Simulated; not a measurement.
# FH3Si: molecular dynamics, part 2 of 2

The plan is to follow the molecule's vibrations and see whether its bonds hold. The start is relaxed first. Runs: 250 steps of 0.5 fs under a Langevin thermostat, set from 700 K to 1400 K by a schedule; 40 steps of 2 fs under a Langevin thermostat at 500 K. SMILES of the start: F[SiH3].

RKS BLYP-D4/def2-SVP. The steps go on from the part before.

## Step 7: Snapshots as a file

Positions (Å) and forces (eV/Å):

```xyz
5
time_fs=15.5 T=437 dE=0.0450
Si    0.058    0.004   -0.016    0.280    0.429    0.223
F    -0.017    0.000    1.614   -0.036   -0.181    0.378
H     1.504    0.294   -0.349   -0.294   -0.158   -0.196
H    -0.861    1.075   -0.462   -0.061    0.330   -0.265
H    -0.480   -1.263   -0.552    0.111   -0.420   -0.140
5
time_fs=31.0 T=257 dE=0.1618
Si    0.115   -0.020    0.001    1.095   -0.180   -0.181
F     0.004   -0.035    1.627   -0.051    0.096    0.347
H     1.455    0.421   -0.479    0.282    0.303    0.212
H    -0.812    0.987   -0.536   -0.648   -0.049   -0.210
H     0.161   -1.437   -0.448   -0.678   -0.171   -0.168
5
time_fs=47.0 T=301 dE=0.2449
Si    0.213   -0.036    0.017    0.073   -0.840    1.363
F     0.049   -0.034    1.678    0.186    0.000   -0.664
H     1.573    0.604   -0.247   -0.510   -0.353   -0.245
H    -0.971    0.591   -0.516   -0.575    1.132   -0.502
H    -0.131   -1.436   -0.463    0.826    0.061    0.048
5
time_fs=62.5 T=593 dE=0.1877
Si    0.239   -0.031    0.095    1.387    0.013   -1.623
F     0.085    0.024    1.680   -0.159    0.064    1.656
H     1.521    0.590   -0.393    0.113    0.063    0.309
H    -0.757    0.861   -0.508   -0.771   -0.122   -0.267
H     0.423   -1.461   -0.316   -0.570   -0.018   -0.074
5
time_fs=78.0 T=640 dE=0.1954
Si    0.221    0.006    0.045    0.434   -0.760    2.998
F     0.101    0.055    1.775    0.099    0.064   -2.152
H     1.481    0.768   -0.273   -0.213   -0.181   -0.235
H    -1.000    0.549   -0.511   -0.633    0.594   -0.431
H     0.208   -1.472   -0.275    0.314    0.283   -0.180
5
time_fs=94.0 T=655 dE=0.1252
Si    0.165    0.022    0.068    0.728   -0.162   -2.723
F     0.171    0.075    1.636   -0.111    0.211    2.694
H     1.188    0.952   -0.504    0.030    0.178    0.121
H    -1.140    0.363   -0.504   -0.624    0.147   -0.044
H     0.566   -1.337   -0.363   -0.024   -0.374   -0.048
5
time_fs=109.5 T=661 dE=0.1936
Si    0.182    0.049   -0.022    1.076    0.784    2.343
F     0.315    0.084    1.662    0.188    0.167   -1.038
H     0.896    1.250   -0.617   -0.117   -0.349    0.023
H    -1.236    0.173   -0.158   -1.280   -0.068   -0.718
H     0.808   -1.225   -0.361    0.134   -0.534   -0.610
5
time_fs=125.0 T=1294 dE=0.2883
Si    0.121    0.105   -0.034   -0.928    0.548   -1.636
F     0.457    0.012    1.553    0.247   -0.011    0.229
H     0.693    1.382   -0.729   -0.399   -0.612    0.795
H    -1.362   -0.139   -0.298    0.149    0.683    0.502
H     0.527   -1.016   -0.890    0.931   -0.607    0.110
```

On run 1: The set-point goes from 700 to 1400 K in 125 fs, and the last tenth of the run averages 902 K. Such a rate, of order 10^16 K/s, is far beyond any furnace or quench, and the atoms lag the set-point. No bond forms or breaks.

## Step 8: Run 2

40 steps of 2 fs under a Langevin thermostat at 500 K, from the relaxed start.

Input file input.yaml:

```yaml
crystal:
  periodic: [false, false, false]
  atoms:
    - { symbol: Si, position_ang: [0.000291, 0.0, -0.013229] }
    - { symbol: F, position_ang: [9.0e-05, 0.0, 1.627808] }
    - { symbol: H, position_ang: [1.418514, 0.0, -0.494226] }
    - { symbol: H, position_ang: [-0.708748, 1.228159, -0.494476] }
    - { symbol: H, position_ang: [-0.708748, -1.228159, -0.494476] }
basis:
  gaussian: { orbitals: def2-SVP }
hamiltonian:
  xc: blyp
  dispersion: d4
md:
  timestep: 2.0
  n_steps: 40
  ensemble: nvt_langevin
  temperature: 500.0
  initial_velocities: maxwell_boltzmann
  seed: 724686
  friction: 0.05
```

Launch:

```console
dft run input.yaml --threads 1 --pin off --max-ram 2048MiB --backend cpu --events-out ev --progress --plain --runs-dir out
```

Output (excerpt; [...] marks lines left out):

```text
Warning: RAYON_NUM_THREADS=1 ignored (pool sized by the plan → 1); use --threads N
[...]
Functional definition: BLYP
[...]
518 factors; their error is unknown
[...]
mean field -10639.23109124 eV, -390.9845310734 hartree, gradient 3.4e-5 eV, S^2 0.000000; 0 other end points of the search recorded, 0 dependent functions left out
[...]
reference -10639.23135205 eV, -390.9845406578 hartree; 13, 13 occupied and 34, 34 virtual orbitals, 518 factors
md step     0: t =     0.00 fs  T =   400.0 K  F+E_penalty+E_count = -10639.33936310 eV  E_kin = 0.258520 eV  (23 SCF iters)
[...]
md step    10: t =    20.00 fs  T =   367.6 K  F+E_penalty+E_count = -10639.18697591 eV  E_kin = 0.237574 eV  (24 SCF iters, 5 dispersion substeps)
[...]
md step    20: t =    40.00 fs  T =   419.8 K  F+E_penalty+E_count = -10639.07221979 eV  E_kin = 0.271344 eV  (25 SCF iters, 5 dispersion substeps)
[...]
md step    30: t =    60.00 fs  T =   500.8 K  F+E_penalty+E_count = -10639.12742968 eV  E_kin = 0.323661 eV  (25 SCF iters, 5 dispersion substeps)
[...]
md step    39: t =    78.00 fs  T =   318.6 K  F+E_penalty+E_count = -10639.15523328 eV  E_kin = 0.205914 eV  (25 SCF iters, 5 dispersion substeps)
[...]
md step    40: t =    80.00 fs  T =   272.6 K  F+E_penalty+E_count = -10639.19236664 eV  E_kin = 0.176214 eV  (23 SCF iters, 5 dispersion substeps)
Total energy: -10639.19262787 eV, -390.9831175706 hartree
Atom 0 at     0.168462    -0.015243    -0.093695 Å, force     0.345637     0.125247    -0.558080 eV/Å
Atom 1 at     0.186080     0.002194     1.555741 Å, force    -0.471944    -0.126724    -0.348674 eV/Å
Atom 2 at     1.348043    -0.855674    -0.514500 Å, force    -0.362808    -0.220718     0.027781 eV/Å
Atom 3 at     0.499074     1.340846    -0.592880 Å, force    -0.009261     0.406901     0.085465 eV/Å
Atom 4 at    -1.147175    -0.354711    -0.831967 Å, force     0.498377    -0.184705     0.793508 eV/Å
Dipole moment:    -0.058790    -0.045970    -0.223368 e Å
```

It took 30 s on 1 thread of Arm Neoverse V1, shared host; peak memory 0.07 GiB.

## Step 9: Frames and traces

One step in 3; energies are changes from step 0:

```csv
time (fs),T (K),potential energy change (meV/atom)
0.0,400,0.0
6.0,246,21.6
12.0,240,38.3
18.0,245,27.9
24.0,375,36.1
30.0,354,42.9
36.0,466,53.0
42.0,376,70.5
48.0,642,47.4
54.0,619,39.0
60.0,501,42.4
66.0,686,43.4
72.0,546,48.3
78.0,319,36.8
80.0,273,29.4
```

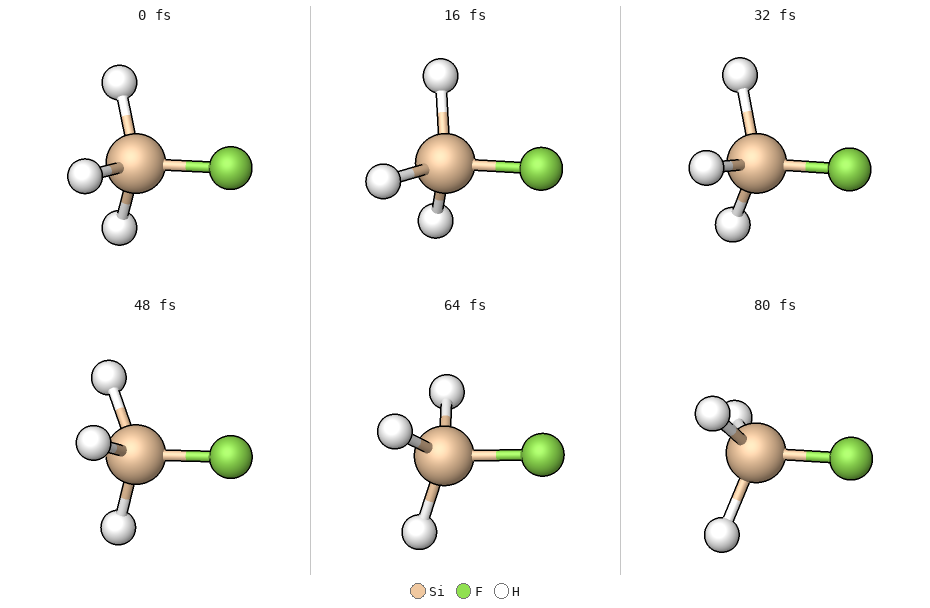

Six frames of the run, seen from a free direction. Sticks join atoms within a bonding distance in each frame.

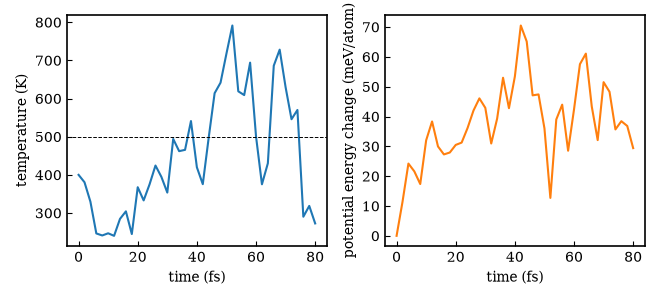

Time series of the run, each on its own scale. The dashed line is the set temperature.

## Step 10: Snapshots as a file

Positions (Å) and forces (eV/Å):

```xyz
5
time_fs=10.0 T=247 dE=0.1601
Si   -0.015    0.009   -0.009    0.863    1.447    0.486
F     0.025    0.034    1.655    0.325    0.030   -0.687
H     1.364    0.100   -0.730   -0.607    0.066    0.683
H    -0.816    1.259   -0.392    0.139   -0.636   -0.045
H    -0.523   -1.290   -0.352   -0.720   -0.907   -0.437
5
time_fs=20.0 T=368 dE=0.1524
Si    0.018    0.045   -0.013   -2.169   -0.328    1.147
F     0.044    0.060    1.629    0.393    0.302    0.091
H     1.284    0.132   -0.611    1.878    0.037   -0.665
H    -0.806    1.194   -0.476   -0.106    0.139   -0.097
H    -0.674   -1.249   -0.259    0.004   -0.151   -0.476
5
time_fs=30.0 T=354 dE=0.2145
Si    0.038    0.052    0.005    1.014   -2.094   -1.952
F     0.086    0.077    1.613   -0.097    0.247    0.978
H     1.545   -0.045   -0.534   -1.296    0.195    0.475
H    -0.644    1.212   -0.599   -0.198    0.381    0.073
H    -0.699   -1.306   -0.449    0.577    1.270    0.425
5
time_fs=40.0 T=420 dE=0.2671
Si    0.055    0.045   -0.028    2.235    1.216   -0.175
F     0.101    0.051    1.624   -0.586   -0.017   -0.401
H     1.539   -0.290   -0.398   -0.776    0.555    0.085
H    -0.400    1.439   -0.604    0.212   -1.030    0.560
H    -0.594   -1.069   -0.674   -1.086   -0.725   -0.070
5
time_fs=50.0 T=718 dE=0.1801
Si    0.130    0.042   -0.042   -1.224   -1.906    0.547
F     0.135   -0.012    1.606   -0.257   -0.082   -0.175
H     1.453   -0.382   -0.414    1.065   -0.067   -0.529
H    -0.274    1.362   -0.412   -0.225    1.233   -0.493
H    -0.868   -1.010   -0.692    0.640    0.822    0.650
5
time_fs=60.0 T=501 dE=0.2119
Si    0.194    0.021   -0.079   -1.667   -0.927    1.250
F     0.148   -0.075    1.599    0.407    0.280   -0.956
H     1.503   -0.534   -0.578   -0.206    0.138   -0.029
H    -0.057    1.467   -0.477    0.171   -0.410   -0.035
H    -1.081   -0.922   -0.395    1.296    0.918   -0.230
5
time_fs=70.0 T=630 dE=0.2575
Si    0.187   -0.008   -0.097    0.374    1.060    0.848
F     0.149   -0.048    1.581    0.157    0.272   -1.221
H     1.357   -0.706   -0.619    0.589   -0.460    0.033
H     0.147    1.332   -0.798    0.331    0.215    0.675
H    -1.029   -0.517   -0.609   -1.452   -1.087   -0.336
5
time_fs=80.0 T=273 dE=0.1470
Si    0.169   -0.015   -0.094    0.346    0.125   -0.558
F     0.186    0.002    1.556   -0.472   -0.127   -0.349
H     1.348   -0.856   -0.514   -0.363   -0.221    0.028
H     0.499    1.341   -0.593   -0.009    0.407    0.086
H    -1.147   -0.355   -0.832    0.498   -0.185    0.793
```

Reading of run 2. Against a set 500 K the second half averages 539 K with a spread of 151 K. A step of 2 fs is long for atoms as light as 1 u, and this run prints no conserved energy by which to check it. The bonding pattern survives the run.

## Step 11: Results

This closing draws on all 2 parts.

| quantity | value |
| --- | --- |
| relaxation of the start | 3 moves, 0.088 eV lower |
| run 1: length | 250 steps of 0.5 fs |
| run 1: temperature, first and last step | 560 and 1294 K |
| run 1: temperature, second half | mean 631 K, from 249 to 1355 K |
| run 1: potential energy, second half | +51 meV/atom from this run's first step |
| run 1: bonds formed or broken | 0 |
| run 2: length | 40 steps of 2 fs |
| run 2: temperature, first and last step | 400 and 273 K |
| run 2: temperature, second half | mean 539 K, from 273 to 791 K |
| run 2: potential energy, second half | +44 meV/atom from this run's first step |
| run 2: bonds formed or broken | 0 |

**Reading.** Mean temperatures of the second halves: 631 K, 539 K. No bond formed or broke in any run. 80 fs on 5 atoms is far too short and small for converged averages. The nuclei move classically, without zero-point motion, which matters most for hydrogen.
